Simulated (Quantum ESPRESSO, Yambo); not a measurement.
# Quasiparticle gap of OsBrCl (1T monolayer (Janus)) in Yambo, part 3 of 3

Wanted: ground state, empty states, screening and self-energy for OsBrCl (1T monolayer (Janus)).

Quantum ESPRESSO 7.5 and Yambo 5.3.0; PBE and many-body steps on it, plane waves. Known limits of the many-body steps: not at the basis limit; no spin polarisation; d states lean on the start; no spin-orbit coupling.

So far. Step 3 (Bands along the symmetry lines): The gap is 1.263 eV, +0.004 eV from the run before at this level. Step 4 (Empty states on the mesh, 6×6×1 mesh, 119 bands): On this mesh the gap is 1.467 eV. The earlier step found 1.260 eV, so this mesh misses an edge.

**6. Screening and self-energy, 6×6×1 mesh, 119 bands, screening to 108.8 eV**

Now the one-shot GW correction: screening in the RPA, then the self-energy of the levels asked for.

This step: G0W0 on PBE, plane waves, norm-conserving pseudopotentials.

File gw1.in:

```
HF_and_locXC
gw0
dyson
ppa
em1d
rim_cut
rim_w
RandQpts= 3000000
RandGvec= 100 RL
CUTGeo= "slab z"
RandGvecW= 9 RL
EXXRLvcs= 76 Ry
VXCRLvcs= 304 Ry
Chimod= "HARTREE"
% BndsRnXp
 1 | 119 |
%
NGsBlkXp= 8 Ry
% LongDrXp
 1 | 1 | 0 |
%
% GbndRnge
 1 | 119 |
%
DysSolver= "n"
ExtendOut
PPAPntXp= 27.21138 eV
% QPkrange
 2 | 2 | 19 | 22 |
 1 | 1 | 19 | 22 |
%
```

On the command line:

```
> OMP_NUM_THREADS=1 mpirun -n 4 yambo -F gw1.in -J gw1 -C gw1 > gw1.log
```

Log:

```text
 Yambo, version 5.3.0

 [02] CORE Variables Setup
 =========================

  [... cell, symmetries and grids as in the set-up ...]

  [02.05] Energies & Occupations
  ==============================

  [X] === General ===
  [X] Electronic Temperature                        :  0.000000  0.000000 [eV K]
  [X] Bosonic    Temperature                        :  0.000000  0.000000 [eV K]
  [X] Finite Temperature mode                       : no
  [X] El. density                                   :  0.21917E+24 [cm-3]
  [X] Fermi Level                                   :  0.932187 [eV]

  [X] === Gaps and Widths ===
  [X] Conduction Band Min                           :  1.467119 [eV]
  [X] Valence Band Max                              :  0.000000 [eV]
  [X] Filled Bands                                  :  20
  [X] Empty Bands                                   :   21  119
  [X] Direct Gap                                    :  1.467119 [eV]
  [X] Direct Gap localized at k                     :  2
  [X] Indirect Gap                                  :  1.467119 [eV]
  [X] Indirect Gap between kpts                     :  2  2
  [X] Last valence band width                       :  0.501304 [eV]
  [X] 1st conduction band width                     :  0.817342 [eV]

 [03] Transferred momenta grid and indexing
 ==========================================

 IBZ Q-points                                      :   7
 BZ  Q-points                                      :   36

 K/Q-points units:
 rlu = crystal or reduced units; cc = cartesian coordinates; iku = interal k-units

 Q [1]          [rlu]:  0.000000  0.000000  0.000000
 Q [2]          [rlu]: -0.14803E-16  0.16667       0.0000
 Q [3]          [rlu]: -0.29605E-16  0.33333       0.0000
 Q [4]          [rlu]:  0.44408E-16 -0.50000       0.0000
 Q [5]          [rlu]:  0.166667  0.166667  0.000000
 Q [6]          [rlu]:  0.166667  0.333333  0.000000
 Q [7]          [rlu]:  0.333333  0.333333  0.000000

 [04] Coloumb potential Random Integration (RIM)
 ===============================================

 Performing RIM of v_slab

  [04.01] RIM initialization
  ==========================

  * Diagonal components only detected *

  8 x (sBL volume)        :  0.044755 [a.u.]
  sBZ random points       :  3000000
  Points outside the sBZ  :  24001124
  RL volume               :  0.201398 [a.u.]
  Integrated volume       :  0.201389 [a.u.]

  [04.02] RIM integrals
  =====================

  Gamma point sphere radius             :  0.040084 [a.u.]
  Points outside the sphere             :  2398760
  [Int_sBZ(q=0) 1/q^2]*(Vol_sBZ)^(-1/3) =:  7.508551
                                 should be <:  7.795600

  Summary of Coulomb integrals for non-metallic bands |Q|[au] RIM/Bare

  Q [1] 0.100000E-4 0.963178 * Q [2] 0.170713 1.006468
  Q [5] 0.295684 1.026850 * Q [3] 0.341426 1.024939
  Q [6] 0.451664 1.017901 * Q [4] 0.512139 1.014839
  Q [7] 0.591367 1.011252
  Non-periodic chartesian directions : none
  Optical renormalization            :  28.34589 [au]
  Polarizability dimension           : length

 [05] Coloumb potential CutOffslab
 =================================

 Cut directionsZ
 Slab Cutoff:Z
 Symmetry test passed : yes

 [06] Dipoles
 ============

  [06.01] Setup: observables and procedures
  =========================================

  [WARNING] [x,Vnl] slows the Dipoles computation. To neglect it rename the ns.kb_pp file

 [07] Dynamic Dielectric Matrix (PPA)
 ====================================

 [WR./gw1//ndb.pp]---------------------------------------------------------------
  Brillouin Zone Q/K grids (IBZ/BZ)                :    7   36    7   36
  RL vectors                                       :  16655 [WF]
  Coulomb cutoff potential                         : slab z
  Electronic Temperature                           :  0.000000 [K]
  Bosonic    Temperature                           :  0.000000 [K]
  PPA    diel. fun.  energies                      : Perdew, Burke & Ernzerhof(X)+Perdew, Burke & Ernzerhof(C)
  wavefunctions                                    : Perdew, Burke & Ernzerhof(X)+Perdew, Burke & Ernzerhof(C)
  Global Gauge                                     : length
  X matrix size                                    :   475
  X band range                                     :    1  119
  X e/h energy range                               : -1.000000 -1.000000 [eV]
  X Time ordering                                  : R
  X Hxc Kernel                                     : HARTREE
  X Drude frequency                                :  0.000000  0.000000
  X poles                                          :  100.0000 [o/o]
  RL vectors in the sum                            :  16655
  [r,Vnl] included                                 : yes
  Field direction                                  :  0.707107E-5  0.707107E-5   0.00000
  BZ energy Double Grid                            : no
  BZ energy DbGd points                            : 0
  BZ Q point size factor                           : -1.000000
  X Optical Averaged directions                    : none

 [08] Local Exchange-Correlation + Non-Local Fock
 ================================================

 [VXC] Plane waves :  110305
 [EXS] Plane waves :  13723

 QP @ state[ 1 ] K range:  1  2
 QP @ state[ 1 ] b range:  19  22

 [xc] Functional : Perdew, Burke & Ernzerhof(X)+Perdew, Burke & Ernzerhof(C)
 [xc] LIBXC used to calculate xc functional
  PP Number of Atomic Species                      :  3
  NLCC RL compoments                               :  110305
  PP Number of Atomic Species                      :  3
  NLCC RL compoments                               :  110305

 [xc] E_xc :  -24.97173 [Ha]
      E_xc :  -49.94345 [Ry]

  Local XC kind (lXC) : Perdew, Burke & Ernzerhof(X)+Perdew, Burke & Ernzerhof(C)
  Non-Local XC kind (nlXC) : Hartree-Fock

  Corrections @ K [1] :  [eV]
 <19|nlXC|19> = -20.79701 -0.22121E-17 <19|lXC|19> = -17.47729  0.000000
 <20|nlXC|20> = -20.10060  0.72238E-17 <20|lXC|20> = -16.87143  0.000000
 <21|nlXC|21> = -13.15699 -0.39822E-18 <21|lXC|21> = -17.98398 -0.75527E-15
 <22|nlXC|22> = -13.15704 -0.24828E-17 <22|lXC|22> = -17.98401  0.000000

  Corrections @ K [2] :  [eV]
 <19|nlXC|19> = -21.16659 -0.11608E-16 <19|lXC|19> = -17.76661 -0.37763E-15
 <20|nlXC|20> = -21.08829  0.13285E-17 <20|lXC|20> = -17.71343  0.000000
 <21|nlXC|21> = -11.71416  0.57404E-18 <21|lXC|21> = -16.33371 -0.18882E-15
 <22|nlXC|22> = -12.83380 -0.22379E-17 <22|lXC|22> = -17.76890  0.23602E-15

 [09] Dyson equation: Newton solver
 ==================================

  [09.01] RIM-W interpolation
  ===========================

  [WARNING] RIM-W works only for 2D semiconductors with slab cutoff
  Found compatible q grid: 2D
  q_min[ 1 ]:  0.16667      0.24263E-11   0.0000     [rlu]
   0.166667  0.083333  0.000000 [iku]
  q_min[ 2 ]:  0.14803E-16  0.16667       0.0000     [rlu]
   0.10269E-10  0.16667       0.0000     [iku]
  G-vectors :   9
  G-vectors loaded:   63
  Number of interpolated frequencies:  2

  Evaluating coefficients q = 0
  Evaluating coefficients q = 0

  [09.02] RIM-W integrals
  =======================

  8 x (sBL volume)        :  0.044755 [a.u.]
  sBZ random points       :  3000000
  Points outside the sBZ  :  24001124
  RL volume               :  0.201398 [a.u.]
  Integrated volume       :  0.201389 [a.u.]

  [09.03] RIM integrals
  =====================

  Comparison between head Wc = W - v averages: < Wc > [au] RIM-W/RIM

   < -Wc [Q = 1] > 0.289771E-1 0.287492E-4 * < -Wc [Q = 2] > 0.004934 0.004754
   < -Wc [Q = 3] > 0.896608E-3 0.878418E-3 * < -Wc [Q = 4] > 0.302077E-3 0.298528E-3
   < -Wc [Q = 5] > 0.001307 0.001276 * < -Wc [Q = 6] > 0.426054E-3 0.420500E-3
   < -Wc [Q = 7] > 0.202835E-3 0.201149E-3

  Comparison between head Wc = W - v averages: < Wc > [au] RIM-W/RIM

   < -Wc [G = 1,G`=0] > 0.289771E-1 0.287492E-4 * < -Wc [G = 2,G`=0] >-0.001978 0.000000
   < -Wc [G = 3,G`=0] >-0.001978 0.000000 * < -Wc [G = 4,G`=0] > 0.645665E-4  0.00000
   < -Wc [G = 5,G`=0] > 0.645889E-4  0.00000 * < -Wc [G = 6,G`=0] > 0.666146E-4  0.00000
   < -Wc [G = 7,G`=0] > 0.665950E-4  0.00000 * < -Wc [G = 8,G`=0] >-0.201106E-4  0.00000
   < -Wc [G = 9,G`=0] >-0.201099E-4  0.00000

 [10] G0W0 (W PPA)
 =================

 [  GW  ] Bands range     :    1  119
 [GW/PPA] G damping       :  0.100000 [eV]

 QP @ state[ 1 ] K range:  1  2
 QP @ state[ 1 ] b range:  19  22

  Sc/G bands                                       :    1  119
  Sc/G damping                                     :  0.100000 ev
  Sc bands terminator                              : no
  Sx RL components                                 :  13723

  QP @ state[ 1 ] K range                          :  1  2
  QP @ state[ 1 ] b range                          :  19  22
  GF energies kind                                 : Perdew, Burke & Ernzerhof(X)+Perdew, Burke & Ernzerhof(C)
  GF WF`s kind                                     : Perdew, Burke & Ernzerhof(X)+Perdew, Burke & Ernzerhof(C)
  Xs energies kind                                 : Perdew, Burke & Ernzerhof(X)+Perdew, Burke & Ernzerhof(C)
  Xs WF`s kind                                     : Perdew, Burke & Ernzerhof(X)+Perdew, Burke & Ernzerhof(C)

 [14] Game Over & Game summary
```

This step gave:

* G0W0 gap on the points computed: 2.834 eV
* starting gap on the mesh: 1.467 eV
* k of the valence top: 0, 0.1667, 0
* k of the conduction bottom: 0, 0.1667, 0
* least direct G0W0 gap on the computed points: 2.834 eV
* Z at the valence top: 0.7654
* Z at the conduction bottom: 0.7798

The gap on the mesh goes from 1.47 eV to 2.83 eV, a correction of +1.37 eV. The start differs from the 1.26 eV found before because the two sample other k points.

Limits: finite bands, cutoff and mesh; no spin polarisation; d states lean on the start; no spin-orbit coupling. v1 is the top filled band, c1 the lowest empty one. Levels before and after the correction, in eV, zero at the valence-band top of each column:

|  | conduction bottom | valence top |
| --- | --- | --- |
| Kohn-Sham | 1.47 | 0.00 |
| G0W0 | 2.83 | 0.00 |

|  | level | energy (eV) |
| --- | --- | --- |
| Kohn-Sham | (0 0.167 0) v2 | -0.852 |
| Kohn-Sham | (0 0.167 0) v1 | 0.000 |
| Kohn-Sham | (0 0.167 0) c1 | 1.467 |
| Kohn-Sham | (0 0.167 0) c2 | 2.035 |
| G0W0 | (0 0.167 0) v2 | -0.755 |
| G0W0 | (0 0.167 0) v1 | 0.000 |
| G0W0 | (0 0.167 0) c1 | 2.834 |
| G0W0 | (0 0.167 0) c2 | 3.475 |

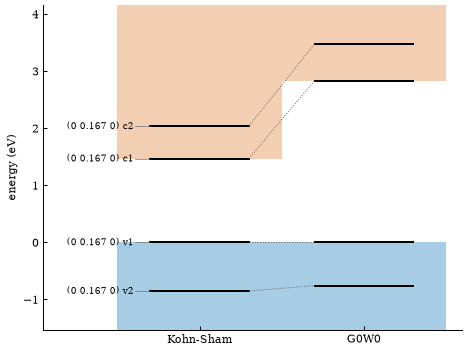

Levels before and after the correction. Shaded: valence and conduction bands.

**7. Where the time went**

Times are wall times on the hardware named with each run, good to a factor of about two.

| step | time | memory (GiB) |
| --- | --- | --- |
| ground state | 23 s | 0.6 |
| bands along the symmetry lines | 15 s | 0.48 |
| empty states on the mesh | 33 s | 0.89 |

**8. Outcome**

* PBE gap: 1.26 eV, direct
* G0W0 gap on the mesh: 2.83 eV
* G0W0 gap over the zone (rigid shift): 2.63 eV
* GW settings: 6×6×1 mesh, 119 bands, screening to 108.8 eV, Godby-Needs plasmon pole
* known limits: not at the basis limit; no spin polarisation; d states lean on the start; no spin-orbit coupling

In words: G0W0 moves the gap on the mesh from 1.47 eV to 2.83 eV (+1.37 eV), with Z of 0.77 and 0.78 at the edges. The mesh misses the band edges by 0.21 eV in all; a rigid shift gives 2.63 eV for the zone. Only 2 of the mesh's irreducible points were corrected, so a valley elsewhere could overtake. The dearest step here is «screening and self-energy». Bands and cutoff are finite, so the gap is not at the basis limit. The miss can reach some tenths of an eV and take either sign; the mesh is an error of its own. In the G0W0 run levels were corrected at 2 k points alone, so a gap called «on the mesh» is the least over those, and an edge elsewhere would be missed. A denser mesh or path gives a starting gap of 1.26 eV: the GW mesh misses a band edge, so its gaps are not the fundamental one. The runs have no spin polarisation. For a closed low-spin shell that is the natural state; where a d or f shell is open it is a constraint, and the gap is then not the crystal's own. With d states at the gap, one-shot GW leans hard on its start. The many-body steps are scalar-relativistic: spin-orbit coupling is not in them.

[Paths, hosts, dates, memory and timing lines, banners, echoed tables and standing remarks are left out of the program output.]

[Logs are printed without paths, hosts, clocks, repeated set-up lines and the standing remarks that a program may print on its own settings, such as how far it seeks lower states.]

[Runs of the session that timed out or met a known fault of the program may be left out.]

[Hosts, paths, dates, database ids (printed as entryN), source tags and the programs' standing remarks are cut or masked in the printed files.]
